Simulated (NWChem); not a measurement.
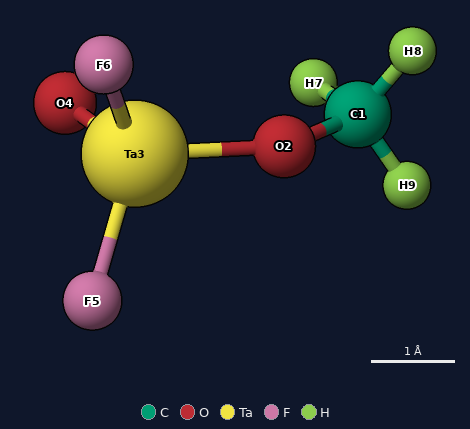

The structure (ball-and-stick view, seen at a tilt; atoms are numbered from 1 in the order of the input). Sticks mark near contacts. Bond lengths as drawn: C–H 1.09 Å, C–O 1.41 Å, F–Ta 1.88 Å and O–Ta 1.72 to 1.87 Å.

# CH₃F₂O₂Ta: energy and gradient calculation (part 1 of 3)

The run: energy and gradient calculation of CH₃F₂O₂Ta. Method and program: MP2/def2-SVP, RHF, core potentials def2-SVP (NWChem 7.3.0).

The geometry comes from this level: PBE0-D4/def2-TZVP.

**Input**
```
start nw
memory stack 880 mb heap 220 mb global 1100 mb

geometry units angstrom noautosym nocenter noautoz
   C     -0.537700    -1.004800    -1.128300
   O     -0.486100     0.164700    -0.345900
   Ta     0.467800     0.982500     1.035400
   O      1.717100    -0.103500     1.485700
   F      1.252900     2.578600     0.423100
   F     -0.652600     1.256600     2.521500
   H      0.262700    -1.693400    -0.845900
   H     -1.504300    -1.491200    -0.981500
   H     -0.431400    -0.735900    -2.181300
end

basis "ao basis" spherical bse
   * library def2-SVP
end

ecp bse
   Ta library def2-SVP
end

scf
   thresh 1e-08
   maxiter 80
end

mp2
   freeze core 5
   tight
end

task mp2 gradient
```

Launch command:
```bash
nwchem nw.nw > nw.out
```

**The program's output**
```
Northwest Computational Chemistry Package (NWChem) 7.3.0
             --------------------------------------------------------

           Job information
           ---------------

    nwchem branch   = 7.3.0
    use scalapack   = T
    input           = nw.nw
    prefix          = nw.
    data base       = ./nw.db
    status          = startup
    nproc           =        1

           Memory information
           ------------------

    heap     =     28835840 doubles =      220.0 Mbytes
    stack    =    115343357 doubles =      880.0 Mbytes
    global   =    144179200 doubles =     1100.0 Mbytes (distinct from heap & stack)
    total    =    288358397 doubles =     2200.0 Mbytes
    verify   = yes
    hardfail = no

           Directory information
           ---------------------

  0 permanent = .
  0 scratch   = .

                                NWChem Input Module
                                -------------------

 Scaling coordinates for geometry "geometry" by  1.889725989
 (inverse scale =  0.529177249)

                             Geometry "geometry" -> ""
                             -------------------------

 Output coordinates in angstroms (scale by  1.889725989 to convert to a.u.)

  No.       Tag          Charge          X              Y              Z
 ---- ---------------- ---------- -------------- -------------- --------------
    1 C                    6.0000    -0.53770000    -1.00480000    -1.12830000
    2 O                    8.0000    -0.48610000     0.16470000    -0.34590000
    3 Ta                  73.0000     0.46780000     0.98250000     1.03540000
    4 O                    8.0000     1.71710000    -0.10350000     1.48570000
    5 F                    9.0000     1.25290000     2.57860000     0.42310000
    6 F                    9.0000    -0.65260000     1.25660000     2.52150000
    7 H                    1.0000     0.26270000    -1.69340000    -0.84590000
    8 H                    1.0000    -1.50430000    -1.49120000    -0.98150000
    9 H                    1.0000    -0.43140000    -0.73590000    -2.18130000

      Atomic Mass
      -----------

      C                 12.000000
      O                 15.994910
      Ta               180.948000
      F                 18.998400
      H                  1.007825

 Effective nuclear repulsion energy (a.u.)     962.2580497804

            Nuclear Dipole moment (a.u.)
            ----------------------------
        X                 Y               Z
 ---------------- ---------------- ----------------
    84.0945072452   182.8869252844   189.7766772661

            XYZ format geometry
            -------------------
     9
 geometry
 C                    -0.53770000    -1.00480000    -1.12830000
 O                    -0.48610000     0.16470000    -0.34590000
 Ta                    0.46780000     0.98250000     1.03540000
 O                     1.71710000    -0.10350000     1.48570000
 F                     1.25290000     2.57860000     0.42310000
 F                    -0.65260000     1.25660000     2.52150000
 H                     0.26270000    -1.69340000    -0.84590000
 H                    -1.50430000    -1.49120000    -0.98150000
 H                    -0.43140000    -0.73590000    -2.18130000

 ==============================================================================
                                internuclear distances
 ------------------------------------------------------------------------------
       center one      |      center two      | atomic units |  angstroms
 ------------------------------------------------------------------------------
    2 O                |   1 C                |     2.66079  |     1.40803
    3 Ta               |   2 O                |     3.52864  |     1.86727
    4 O                |   3 Ta               |     3.24181  |     1.71549
    5 F                |   3 Ta               |     3.55491  |     1.88118
    6 F                |   3 Ta               |     3.55496  |     1.88120
    7 H                |   1 C                |     2.06539  |     1.09296
    8 H                |   1 C                |     2.06357  |     1.09199
    9 H                |   1 C                |     2.06354  |     1.09198
 ------------------------------------------------------------------------------
                         number of included internuclear distances:          8
 ==============================================================================

 ==============================================================================
                                 internuclear angles
 ------------------------------------------------------------------------------
        center 1       |       center 2       |       center 3       |  degrees
 ------------------------------------------------------------------------------
    2 O                |   1 C                |   7 H                |   110.66
    2 O                |   1 C                |   8 H                |   109.13
    2 O                |   1 C                |   9 H                |   109.13
    7 H                |   1 C                |   8 H                |   109.44
    7 H                |   1 C                |   9 H                |   109.45
    8 H                |   1 C                |   9 H                |   109.00
    1 C                |   2 O                |   3 Ta               |   142.52
    2 O                |   3 Ta               |   4 O                |   106.79
    2 O                |   3 Ta               |   5 F                |   110.12
    2 O                |   3 Ta               |   6 F                |   110.12
    4 O                |   3 Ta               |   5 F                |   108.58
    4 O                |   3 Ta               |   6 F                |   108.58
    5 F                |   3 Ta               |   6 F                |   112.46
 ------------------------------------------------------------------------------
                            number of included internuclear angles:         13
 ==============================================================================

 Summary of "ao basis" -> "" (spherical)
 ------------------------------------------------------------------------------
       Tag                 Description            Shells   Functions and Types
 ---------------- ------------------------------  ------  ---------------------
 *                          def2-SVP                  on all atoms

                 ECP       "ecp basis" -> "" (cartesian)
                -----
  [basis functions not shown]

                      Basis "ao basis" -> "ao basis" (spherical)
                      -----
  [basis functions not shown]

 Summary of "ao basis" -> "ao basis" (spherical)
 ------------------------------------------------------------------------------
       Tag                 Description            Shells   Functions and Types
 ---------------- ------------------------------  ------  ---------------------
 C                          def2-SVP                 6       14   3s2p1d
 O                          def2-SVP                 6       14   3s2p1d
 Ta                         def2-SVP                12       32   6s3p2d1f
 F                          def2-SVP                 6       14   3s2p1d
 H                          def2-SVP                 3        5   2s1p

                                 NWChem SCF Module
                                 -----------------

  ao basis        = "ao basis"
  functions       =   117
  atoms           =     9
  closed shells   =    28
  open shells     =     0
  charge          =   0.00
  wavefunction    = RHF
  input vectors   = atomic
  output vectors  = ./nw.movecs
  use symmetry    = F
  symmetry adapt  = F

 Summary of "ao basis" -> "ao basis" (spherical)
 ------------------------------------------------------------------------------
       Tag                 Description            Shells   Functions and Types
 ---------------- ------------------------------  ------  ---------------------
 C                          def2-SVP                 6       14   3s2p1d
 O                          def2-SVP                 6       14   3s2p1d
 Ta                         def2-SVP                12       32   6s3p2d1f
 F                          def2-SVP                 6       14   3s2p1d
 H                          def2-SVP                 3        5   2s1p

 Forming initial guess at       0.0s

      Superposition of Atomic Density Guess
      -------------------------------------

 Sum of atomic energies:        -449.00863291

      Non-variational initial energy
      ------------------------------

 Total energy =    -444.090925
 1-e energy   =   -1199.848555
 2-e energy   =     469.352081
 HOMO         =      -0.402461
 LUMO         =      -0.028784

 Starting SCF solution at       0.3s

 ----------------------------------------------
         Quadratically convergent ROHF

 Convergence threshold     :          1.000E-08
 Maximum no. of iterations :           80
 Final Fock-matrix accuracy:          1.000E-10
 ----------------------------------------------

              iter       energy          gnorm     gmax       time
             ----- ------------------- --------- --------- --------
                 1     -444.2075116605  2.44D+00  4.60D-01      1.1
                 2     -444.5041244507  5.97D-01  1.20D-01      3.3
                 3     -444.5221645476  3.39D-01  8.23D-02      4.8
                 4     -444.5306743739  1.25D-02  3.31D-03      7.3
                 5     -444.5306966589  1.48D-04  4.41D-05     11.1
                 6     -444.5306966630  1.54D-08  3.38D-09     18.4
                 7     -444.5306966630  5.84D-10  2.01D-10     21.2

       Final RHF  results
       ------------------

         Total SCF energy =   -444.530696663024
      One-electron energy =  -1203.400621399359
      Two-electron energy =    472.464374796836
 Nuclear repulsion energy =    286.405549939499

        Time for solution =     20.9s

             Final eigenvalues
             -----------------

              1
    1  -26.2935
    2  -26.2935
    3  -20.5981
    4  -20.5554
    5  -11.3167
    6   -3.3001
    7   -1.9062
    8   -1.8963
    9   -1.8900
   10   -1.5389
   11   -1.5187
   12   -1.3503
   13   -1.1978
   14   -0.9433
   15   -0.7026
   16   -0.7006
   17   -0.6944
   18   -0.6815
   19   -0.6785
   20   -0.6659
   21   -0.6563
   22   -0.6559
   23   -0.6500
   24   -0.5403
   25   -0.5110
   26   -0.5083
   27   -0.4961
   28   -0.4957
   29    0.0726
   30    0.0975
   31    0.1059
   32    0.1171
   33    0.1359
   34    0.1494
   35    0.1729
   36    0.1773
   37    0.2073
   38    0.2134

                       ROHF Final Molecular Orbital Analysis
                       -------------------------------------

 Vector   12  Occ=2.000000D+00  E=-1.350348D+00
              MO Center= -4.3D-01,  1.5D-02, -3.9D-01, r^2= 8.1D-01
   Bfn.  Coefficient  Atom+Function         Bfn.  Coefficient  Atom+Function
  ----- ------------  ---------------      ----- ------------  ---------------
    16      0.531614  2 O  s                 17      0.401022  2 O  s
    15      0.271276  2 O  s                  2      0.186034  1 C  s

 Vector   13  Occ=2.000000D+00  E=-1.197811D+00
              MO Center=  1.5D+00,  5.2D-02,  1.4D+00, r^2= 8.3D-01
   Bfn.  Coefficient  Atom+Function         Bfn.  Coefficient  Atom+Function
  ----- ------------  ---------------      ----- ------------  ---------------
    62      0.576508  4 O  s                 63      0.417082  4 O  s
    61      0.290580  4 O  s                 35     -0.226873  3 Ta px
    36      0.196644  3 Ta py                31     -0.170264  3 Ta s
```

The NWChem run behind this (9 atoms in its input) took 50 s of wall time on one thread of AMD EPYC 9R45 (Zen 5). The host was shared with other jobs, which can slow a run.
